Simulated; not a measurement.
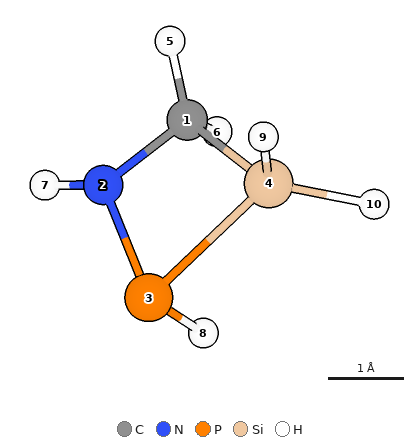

**Figure 1.** The input geometry (ball-and-stick view, seen at a tilt; atoms are numbered from 1 in the order of the input).

# CH$_{6}$NPSi (charge +1): geometry relaxation (part 1 of 2)

System: CH$_{6}$NPSi, charge +1, multiplicity 2.
Method: r2SCAN/def2-SVP, UKS.

The geometry comes from this level: PBE0-D4/def2-TZVP. Figures and captions count atoms from 1; the log counts them from 0 in places.

### The input
```yaml
crystal:
  periodic: [false, false, false]
  atoms:
    - {symbol: C, position_ang: [-0.518900, 0.753700, -0.280300]}
    - {symbol: N, position_ang: [0.388700, 0.867200, 0.865200]}
    - {symbol: P, position_ang: [0.973900, -0.716000, 1.275900]}
    - {symbol: Si, position_ang: [0.382300, -0.797300, -0.907400]}
    - {symbol: H, position_ang: [-0.525900, 1.647300, -0.910700]}
    - {symbol: H, position_ang: [-1.554200, 0.512400, 0.003600]}
    - {symbol: H, position_ang: [0.126500, 1.500500, 1.609100]}
    - {symbol: H, position_ang: [-0.253100, -1.393600, 1.631500]}
    - {symbol: H, position_ang: [1.493100, -0.499900, -1.848100]}
    - {symbol: H, position_ang: [-0.429200, -1.925500, -1.435800]}
basis:
  gaussian: {orbitals: def2-SVP}
total_charge: 1
magnetization: {spin_polarized: true, initial_magnetization: 1}
hamiltonian: {xc: r2scan}
relax: {}
```

Hardware: 1 thread of Arm Neoverse V1, 24 GiB of memory available, shared host.

Command:
```bash
dft run molecule.yaml --threads 1 --pin off --max-ram 3480MiB --events-out events.jsonl --progress --plain --runs-dir runs
```

### What the program printed
```
The last accepted step is kept in runs//last_step.txt (removed where the run ends without a failure and the disk answers)
Functional definition: r2SCAN
  name "r2SCAN"
  parameter k0 = 0.174
  parameter k1 = 0.065
  parameter a1 = 4.9479
  exchange = r2scan_x(k0 = k0, k1 = k1, a1 = a1)
  correlation = r2scan_c
1081 factors; their error is unknown
mean field evaluation 1: about -19754.8916 eV, gradient 5.8e1 eV
mean field evaluation 2: about -19662.3111 eV, gradient 1.3e2 eV
mean field evaluation 4: about -19767.5501 eV, gradient 2.8e1 eV
mean field evaluation 8: about -19771.5351 eV, gradient 3.7e-1 eV
mean field evaluation 16: about -19771.4734 eV, gradient 6.0e-3 eV
mean field evaluation 32: about -19770.9908 eV, gradient 2.2e0 eV
mean field -19771.47341577 eV, -726.5882464434 hartree, gradient 3.7e-5 eV, S^2 0.757660; 3 other end points of the search recorded, 0 dependent functions left out
the calculation of the forces begins
reference -19771.47342670 eV, -726.5882468451 hartree; 24, 23 occupied and 70, 71 virtual orbitals, 1081 factors
relax step   1: F+E_penalty+E_count = -19771.47341577 eV  Δ(F+E_penalty+E_count) = +0.000e0 eV  max|allowed force component| = 1.957e0 eV/Å  Δτ_max = 0.0000 Å  (83 SCF iters, accepted)
these checks for a lower state are left out or cut short: starts, cluster_reference, orbital_swaps, neighbouring_geometries, increment
1081 factors; their error is unknown
mean field -19772.00015350 eV, -726.6076036982 hartree, gradient 2.1e-5 eV, S^2 0.757236; 0 other end points of the search recorded, 0 dependent functions left out
[... from here on the field's lines of each further geometry are left out, up to the last ...]
relax step   2: F+E_penalty+E_count = -19772.00015350 eV  Δ(F+E_penalty+E_count) = -5.267e-1 eV  max|allowed force component| = 7.480e-1 eV/Å  Δτ_max = 0.1950 Å  (44 SCF iters, accepted)
relax step   3: F+E_penalty+E_count = -19772.18506424 eV  Δ(F+E_penalty+E_count) = -1.849e-1 eV  max|allowed force component| = 8.431e-1 eV/Å  Δτ_max = 0.1972 Å  (38 SCF iters, accepted)
relax step   4: F+E_penalty+E_count = -19772.30104487 eV  Δ(F+E_penalty+E_count) = -1.160e-1 eV  max|allowed force component| = 8.016e-1 eV/Å  Δτ_max = 0.1998 Å  (38 SCF iters, accepted)
relax step   5: F+E_penalty+E_count = -19772.39821499 eV  Δ(F+E_penalty+E_count) = -9.717e-2 eV  max|allowed force component| = 5.604e-1 eV/Å  Δτ_max = 0.1949 Å  (37 SCF iters, accepted)
relax step   6: F+E_penalty+E_count = -19772.45557698 eV  Δ(F+E_penalty+E_count) = -5.736e-2 eV  max|allowed force component| = 4.658e-1 eV/Å  Δτ_max = 0.1999 Å  (35 SCF iters, accepted)
relax step   7: F+E_penalty+E_count = -19772.48885973 eV  Δ(F+E_penalty+E_count) = -3.328e-2 eV  max|allowed force component| = 3.217e-1 eV/Å  Δτ_max = 0.1964 Å  (36 SCF iters, accepted)
relax step   8: F+E_penalty+E_count = -19772.46833530 eV  Δ(F+E_penalty+E_count) = +2.052e-2 eV  max|allowed force component| = 4.771e-1 eV/Å  Δτ_max = 0.1503 Å  (36 SCF iters, rejected (line search))
relax step   9: F+E_penalty+E_count = -19772.50722011 eV  Δ(F+E_penalty+E_count) = -1.836e-2 eV  max|allowed force component| = 4.698e-2 eV/Å  Δτ_max = 0.0723 Å  (36 SCF iters, accepted)
relax step  10: F+E_penalty+E_count = -19772.51033372 eV  Δ(F+E_penalty+E_count) = -3.114e-3 eV  max|allowed force component| = 4.685e-2 eV/Å  Δτ_max = 0.0740 Å  (36 SCF iters, accepted)
relax step  11: F+E_penalty+E_count = -19772.51025203 eV  Δ(F+E_penalty+E_count) = +8.169e-5 eV  max|allowed force component| = 5.507e-2 eV/Å  Δτ_max = 0.0480 Å  (35 SCF iters, rejected (line search))
relax step  12: F+E_penalty+E_count = -19772.51056266 eV  Δ(F+E_penalty+E_count) = -2.289e-4 eV  max|allowed force component| = 7.087e-2 eV/Å  Δτ_max = 0.0240 Å  (36 SCF iters, accepted)
relax step  13: F+E_penalty+E_count = -19772.51096816 eV  Δ(F+E_penalty+E_count) = -4.055e-4 eV  max|allowed force component| = 1.342e-2 eV/Å  Δτ_max = 0.0133 Å  (36 SCF iters, accepted)
relax step  14: F+E_penalty+E_count = -19772.51098157 eV  Δ(F+E_penalty+E_count) = -1.341e-5 eV  max|allowed force component| = 1.235e-2 eV/Å  Δτ_max = 0.0069 Å  (29 SCF iters, accepted)
the calculation of the forces begins
reference -19772.51102383 eV, -726.6263778365 hartree; 24, 23 occupied and 70, 71 virtual orbitals, 1081 factors
relax step  15: F+E_penalty+E_count = -19772.51101269 eV  Δ(F+E_penalty+E_count) = -3.112e-5 eV  max|allowed force component| = 3.718e-3 eV/Å  Δτ_max = 0.0035 Å  (29 SCF iters, accepted)
```

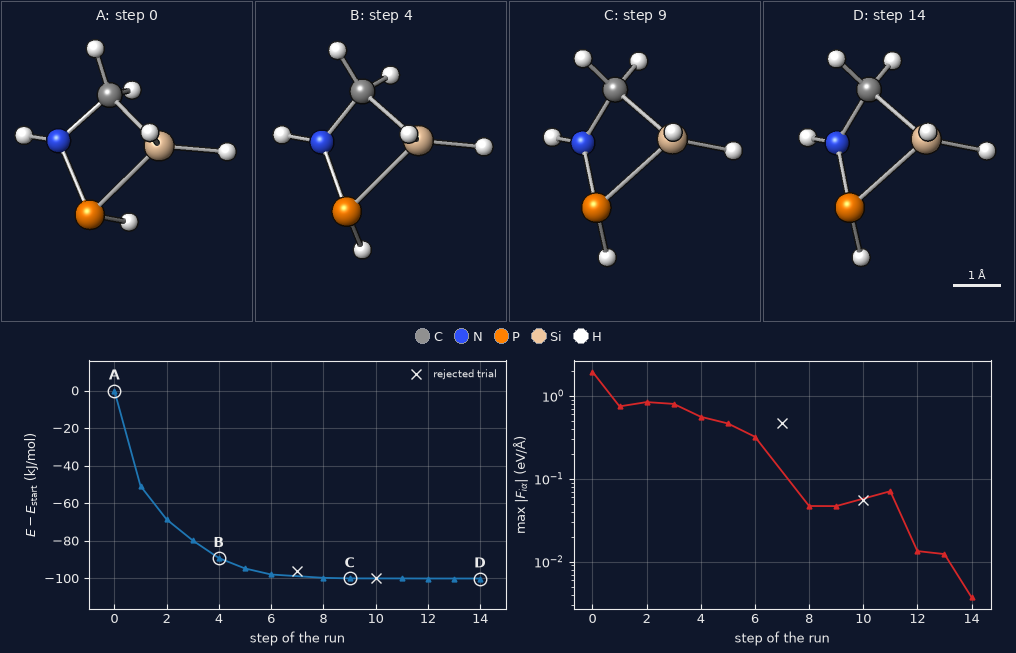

**Figure 2.** Frames of the relaxation (ball-and-stick view, seen at a tilt) above the curves, on which the letters mark them (the first geometry is step 0 here and step 1 in the log).

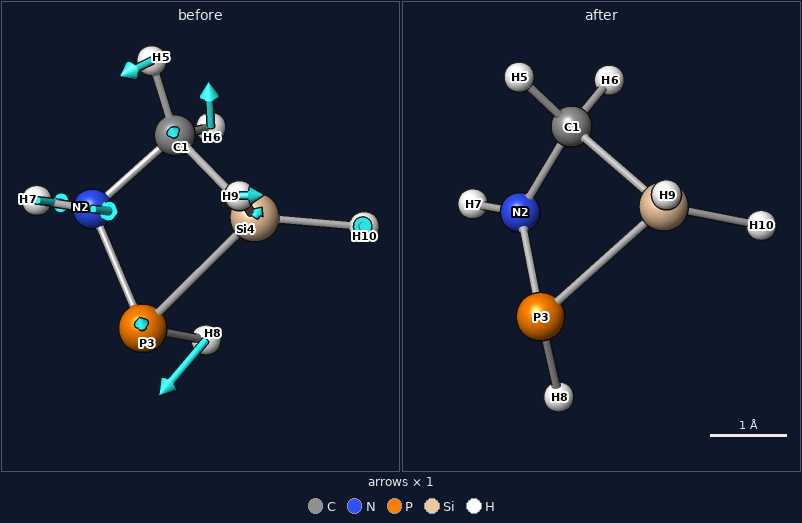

**Figure 3.** Before (left) and after (right) the relaxation, at one scale (ball-and-stick view, seen at a tilt). The teal arrows give the displacements, at true length. After 14 geometry steps the energy has fallen by 100.1 kJ/mol. The largest force component goes from 2 to 0.0037 eV/Å. The line search rejected the trial steps at points 7, 10 (counted from 0) and went back. The largest move after the best rigid fit is that of H8, 1.07 Å. Largest moves by element: H 1.07 Å, N 0.63 Å, P 0.22 Å, C 0.19 Å, Si 0.18 Å. Among the contacts that change: P3–Si4 2.263 → 2.319 Å, N2–P3 1.737 → 1.687 Å, C1–Si4 1.900 → 1.927 Å, P3–H8 1.446 → 1.427 Å. Among the angles that change: Si4–P3–H8 89.9° → 124.1°, P3–Si4–H10 120.8° → 111.0°, P3–N2–H7 119.0° → 128.3°. (Atoms are counted from 1 in the order of the input.)

```
1081 factors; their error is unknown
mean field -19772.51101269 eV, -726.6263774269 hartree, gradient 1.4e-5 eV, S^2 0.755985; 1 other end points of the search recorded, 0 dependent functions left out
the calculation of the forces begins
reference -19772.51102383 eV, -726.6263778365 hartree; 24, 23 occupied and 70, 71 virtual orbitals, 1081 factors
Total energy: -19772.51102383 eV, -726.6263778365 hartree
Atom 0 at    -0.428415     0.869922    -0.411158 Å, force     0.000654     0.000111     0.002515 eV/Å
Atom 1 at    -0.164458     0.600701     1.010363 Å, force     0.000161    -0.000355    -0.003718 eV/Å
Atom 2 at     1.035806    -0.579084     1.130075 Å, force     0.001324     0.000245     0.000022 eV/Å
Atom 3 at     0.317095    -0.782464    -1.065730 Å, force    -0.001198     0.000516    -0.000556 eV/Å
Atom 4 at     0.045013     1.803521    -0.762927 Å, force     0.000031     0.000400     0.000266 eV/Å
Atom 5 at    -1.516602     0.957047    -0.583560 Å, force    -0.000073    -0.000369     0.000070 eV/Å
Atom 6 at    -0.578590     1.163448     1.760694 Å, force    -0.000472     0.000175     0.000676 eV/Å
Atom 7 at     0.641431    -1.455069     2.185244 Å, force    -0.000849     0.000016     0.000647 eV/Å
Atom 8 at     1.412051    -0.758188    -2.059388 Å, force    -0.000029    -0.000348     0.000125 eV/Å
Atom 9 at    -0.680131    -1.871034    -1.200614 Å, force     0.000450    -0.000391    -0.000047 eV/Å
Dipole moment:    -0.185268     0.056559     0.151903 e Å
```

### Trajectory as extended XYZ (Å, eV, eV/Å), 15 frames, from step=1 to step=15
```
10
Properties=species:S:1:pos:R:3:forces:R:3 step=1 energy=-19771.47342
C    -0.5189    0.7537   -0.2803    1.4187   0.5702  -0.5807
N     0.3887    0.8672    0.8652   -1.9573  -0.7486   0.8525
P     0.9739   -0.7160    1.2759    0.0840  -0.2661  -0.7457
Si    0.3823   -0.7973   -0.9074    0.1798  -0.9830  -1.5586
H    -0.5259    1.6473   -0.9107   -0.0756   0.3291  -0.0674
H    -1.5542    0.5124    0.0036   -0.1572  -0.1853   0.3869
H     0.1265    1.5005    1.6091    0.2972   0.9314   0.4619
H    -0.2531   -1.3936    1.6315    0.1996   0.2368   0.8485
H     1.4931   -0.4999   -1.8481    0.0456   0.1425   0.1433
H    -0.4292   -1.9255   -1.4358   -0.0348  -0.0270   0.2593
10
Properties=species:S:1:pos:R:3:forces:R:3 step=2 energy=-19772.00015
C    -0.4907    0.7698   -0.3257    0.5341   0.4191   0.2032
N     0.2827    0.8234    0.9210   -0.6988  -0.5932   0.1520
P     0.9742   -0.7514    1.2018   -0.6409   0.0675   0.0773
Si    0.3753   -0.8108   -1.0002   -0.0335  -0.3043  -0.4877
H    -0.4928    1.7061   -0.9020    0.0185   0.1258   0.0288
H    -1.5352    0.5151   -0.0515   -0.0571  -0.0592  -0.0914
H     0.1081    1.5198    1.6572    0.1072   0.1410  -0.1261
H    -0.2022   -1.3777    1.8190    0.7480   0.1666   0.2053
H     1.5183   -0.4839   -1.8829    0.0498  -0.0320   0.0137
H    -0.4545   -1.9617   -1.4337   -0.0275   0.0687   0.0251
10
Properties=species:S:1:pos:R:3:forces:R:3 step=3 energy=-19772.18506
C    -0.4824    0.7930   -0.3520    0.1221   0.0966   0.5023
N     0.1816    0.7769    0.9572   -0.0904  -0.2694  -0.0740
P     0.9727   -0.7585    1.1841   -0.8431   0.2955   0.2262
Si    0.3594   -0.8126   -1.0340   -0.0231  -0.0228  -0.0932
H    -0.4438    1.7576   -0.8859    0.0751  -0.0290   0.0677
H    -1.5489    0.5348   -0.1506    0.0589   0.0664  -0.2085
H     0.0870    1.5300    1.6607   -0.0031  -0.2077  -0.2795
H    -0.0783   -1.4160    1.9676    0.7132   0.1026  -0.0954
H     1.5278   -0.5076   -1.8908    0.0454  -0.0820  -0.0082
H    -0.4919   -1.9488   -1.4532   -0.0549   0.0498  -0.0373
```

Time and hardware: the run behind this (10 atoms in its input) took 3 min (wall time) on one thread of Arm Neoverse V1. The machine was shared with other jobs. The program was a development build.
